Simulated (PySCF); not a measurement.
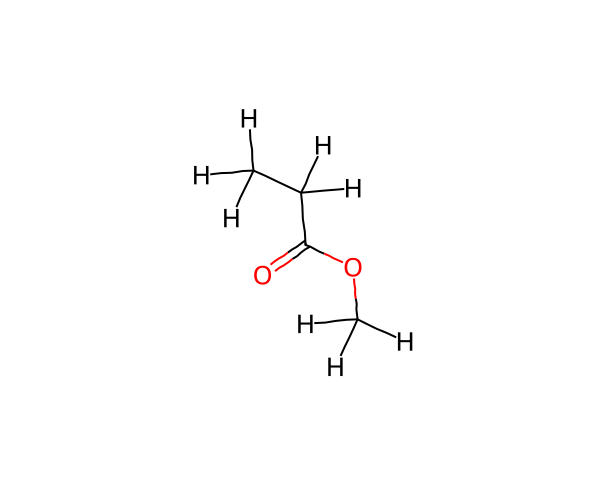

The picture comes from a calculation with PySCF.

2D structure.

### Transcribe the drawing into SMILES.

CCC(=O)OC

### Give the formula, hydrogens included.

C4H8O2.

The PBE0-D3(BJ)/def2-SVP geometry optimisation behind this (14 atoms in its input) needed 41 s (wall time) on one thread (processor not recorded).
